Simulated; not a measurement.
# Gap against strain: armchair graphene nanoribbon (N = 13, H edges)

How it was computed: unnamed code, plane waves with PAW datasets, PBE, Fermi-Dirac smearing of 0.05 eV, no spin-orbit coupling. The period is scaled from its relaxed value of 4.287 Å and the atoms relax, within the symmetry of the start, at each strain ε (in %); gaps, in eV, are read on a band path.

```tsv
period (Å)	energy (eV a cell)	place of the conduction minimum (Γ = 0, Z = 1)	ε	gap
4.115	+1.184	0.00	−4	0.7344
4.201	+0.287	0.00	−2	0.9375
4.287	0.000	0.00	0	0.8687
4.373	+0.269	0.00	2	0.6396
4.458	+1.038	0.00	4	0.4115
```

One run is withheld: period (Å) = 4.544, with ε = 6. Fit a straight line gap = a + b × ε to the 5 rows shown and predict it.

**Fit.** The means are 0 for ε and 0.7184 for gap. The sum of products of deviations is −1.888 and the sum of squares in ε is 40, so b = −1.888 / 40 = −0.04719 and a = 0.7184 − (−0.04719) × 0 = 0.7184. The residuals' standard deviation, with 3 degrees of freedom, is σ = 0.17.

**Prediction.** gap = 0.7184 + (−0.04719) × 6 = 0.4352. The run gave 0.1666, so the prediction less the run is +0.27. The standard error of a prediction there, σ√(1 + 1/5 + (6 − 0)²/40), is 0.24, and the miss is 1.1 times that, for a point outside the fitted range. With so few rows σ is itself uncertain. The slope is only 1.8 times its own standard error, so the line says little more than the mean does.

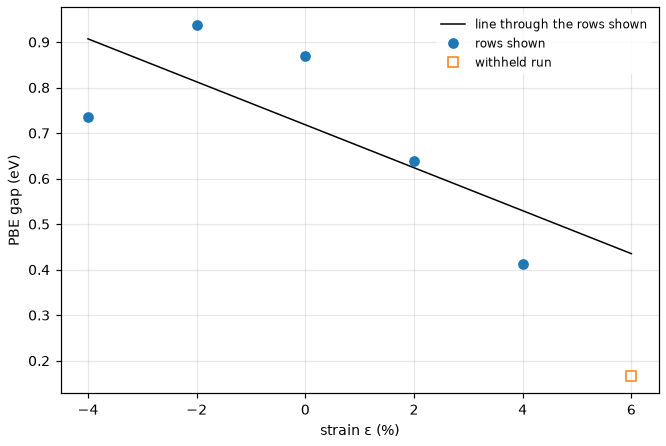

The fitted line, the rows shown and the withheld run.

The gap does not move one way: it turns somewhere between ε = -4 and 0 %, and the true extreme can lie between the rows, beyond the values shown.

**Limits.** Kohn-Sham gaps of a wire among periodic images, which in a check on one flat ribbon (7 Å apart) lowered the gap by 0.2 eV and flattened the slope; the slope b × 100 is a mean deformation potential of the gap, in eV per unit strain. Between neighbouring runs it lies between −12.2 and 10.2 eV, so a bend, a kink or scatter between runs makes one line a rough account. The unstrained row comes from a denser mesh than the others, which shifts its energy a little. Series of this kind are told only where this holds: a gap at every strain (compound wires with polar facets were set aside first). 88 of 101 did.

Wall times in the study that this comes from, which may hold more runs than are used here (PBE, H2C13, 30 atoms, cutoff 420 eV), all on 4 threads of Arm Neoverse V1, shared host:

| run | k-mesh | runs | wall time |
| --- | --- | --- | --- |
| cell relaxation | 1×1×19 | 1 | 54 s |
| SCF, bands and DOS | 1×1×19 | 1 | 76 s |
| relaxation of atoms and bands | 1×1×15 | 2 | 86 to 88 s each |
| relaxation of atoms and bands | 1×1×14 | 3 | 91 s to 1.7 min each |

[Logs are printed without paths, hosts, clocks, repeated set-up lines and the standing remarks that a program may print on its own settings, such as how far it seeks lower states.]
